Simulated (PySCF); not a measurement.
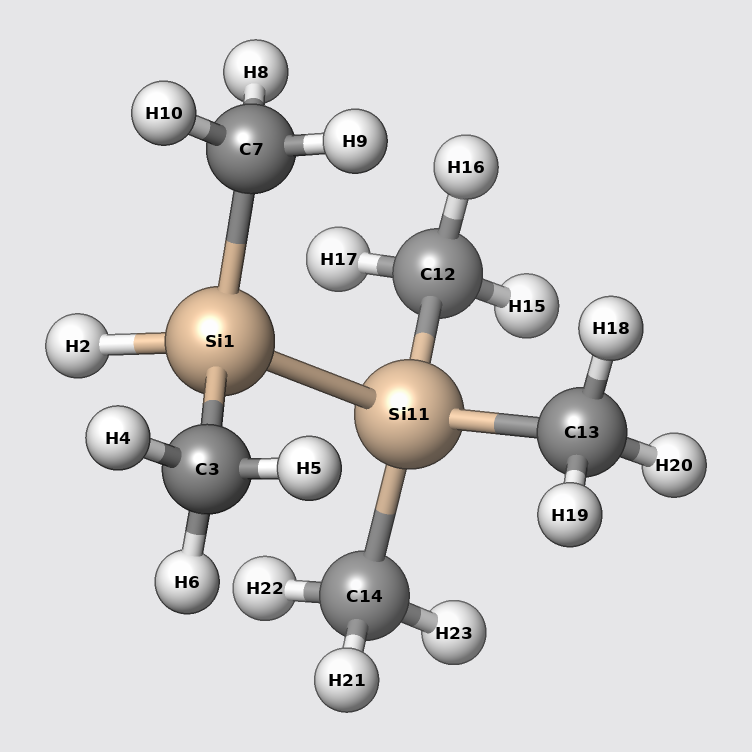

Computed geometry: PBE0-D3(BJ)/def2-SVP optimisation. No frequency run is at hand to confirm it as a minimum. Properties computed with delta-SCF UKS SCAN, pcX-2 on the ionised atom (unc-x2c-TZVPall on a metal), pcseg-1 elsewhere, spin-free X2C (PySCF 2.14.0).

Give the core-electron binding energies (to vacuum; p and d levels without spin–orbit splitting) of Si1 1s, Si1 2p, C3 1s, Si11 1s, Si11 2p, C12 1s.

```json
{"atom": "Si1", "level": "1s", "binding energy (eV)": "1845.3"}
{"atom": "Si1", "level": "2p", "binding energy (eV)": "105.7"}
{"atom": "C3", "level": "1s", "binding energy (eV)": "289.8"}
{"atom": "Si11", "level": "1s", "binding energy (eV)": "1845.2"}
{"atom": "Si11", "level": "2p", "binding energy (eV)": "105.6"}
{"atom": "C12", "level": "1s", "binding energy (eV)": "289.7"}
```

Time and hardware: the PySCF run behind this (23 atoms in its input) needed 79 s of wall time on 2 threads of Intel Xeon Platinum 8259CL, with a peak memory of 1.1 GiB. The host was shared, so the time is rough.
